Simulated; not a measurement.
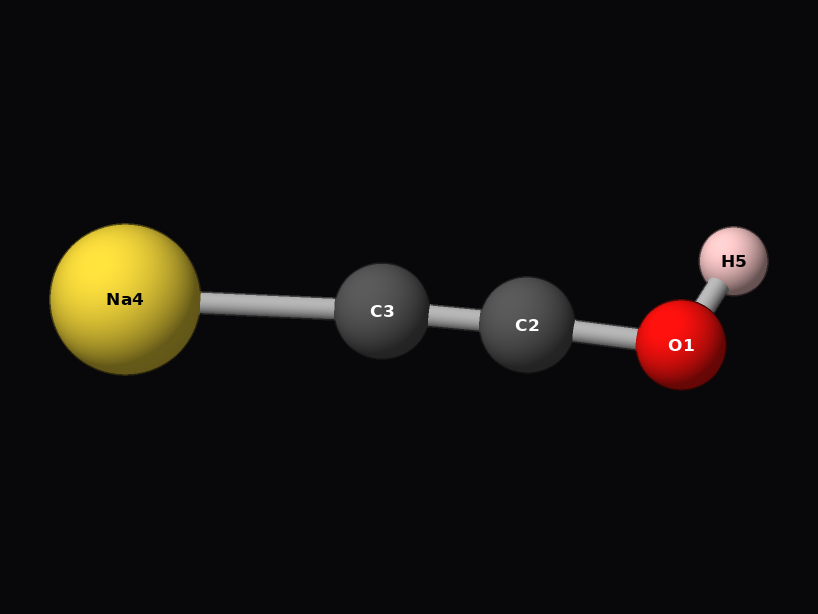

The questions are on Mulliken charges. Computed geometry: PBE-D4/def2-SVP optimisation. No frequency run is at hand to confirm it as a minimum. Method: RKS PBE-D4/def2-SVP.

### Which atom carries the highest charge (most positive or least negative)?

Na4 (0.56 e).

### And the lowest?

C3 (−0.45 e).

Give the Mulliken charges atom by atom.

| atom | value (e) |
| --- | --- |
| O1 | −0.17 |
| C2 | −0.14 |
| C3 | −0.45 |
| Na4 | 0.56 |
| H5 | 0.20 |

Mulliken values depend strongly on the basis set and can even reverse the polarity of a bond.

The run behind this (5 atoms in its input) needed 3.2 s of wall time on 2 threads of AMD EPYC 9R45. The host was shared, so the time is rough. The program was a development build.
